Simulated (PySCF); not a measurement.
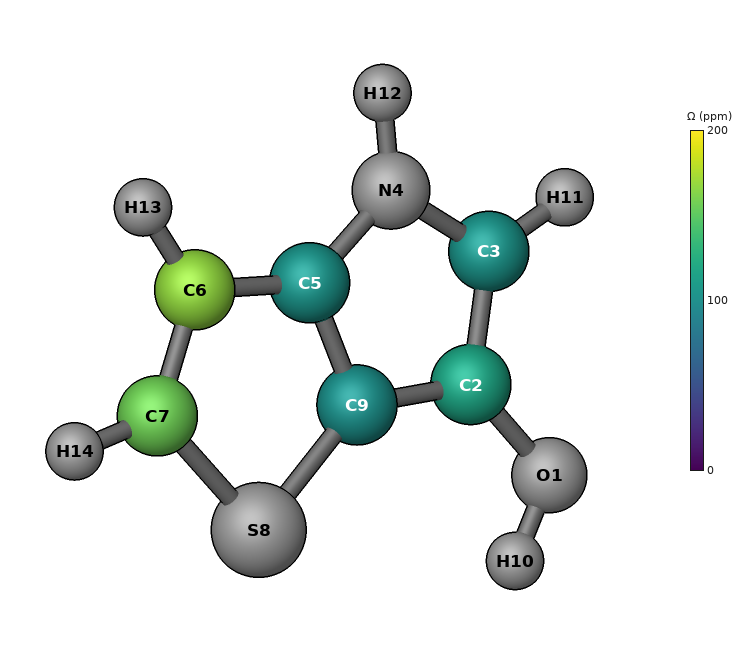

The C atoms are coloured by the span of their shielding tensor. The computed structure is the end point of a GFN2-xTB optimisation. No frequency run is at hand to confirm it as a minimum. Properties computed with GIAO PBE0/pcSseg-1 NMR shielding, non-relativistic, gas phase (PySCF 2.14.0). Principal shieldings σ11 ≤ σ22 ≤ σ33, span Ω = σ33 − σ11, skew κ = 3(σiso − σ22)/Ω.

Give the shielding tensors of the C atoms.

| atom | σ11 | σ22 | σ33 | σiso | Ω | κ |
| --- | --- | --- | --- | --- | --- | --- |
| C2 | −10.3 | 27.5 | 108.3 | 41.8 | 118.5 | 0.36 |
| C3 | 25.9 | 81.8 | 130.2 | 79.3 | 104.3 | −0.07 |
| C5 | 6.9 | 28.9 | 110.9 | 48.9 | 104.0 | 0.58 |
| C6 | −7.4 | 64.3 | 160.2 | 72.4 | 167.5 | 0.14 |
| C7 | −24.6 | 64.9 | 132.0 | 57.4 | 156.7 | −0.14 |
| C9 | 24.3 | 50.1 | 125.2 | 66.6 | 100.9 | 0.49 |

Shieldings and span in ppm.

Timing: the PBE0/pcSseg-1 NMR shielding run behind this (14 atoms in its input) took 42 s of wall time on one thread of Arm Neoverse V1, with a peak memory of 0.82 GiB. The host was shared, so the time is rough.
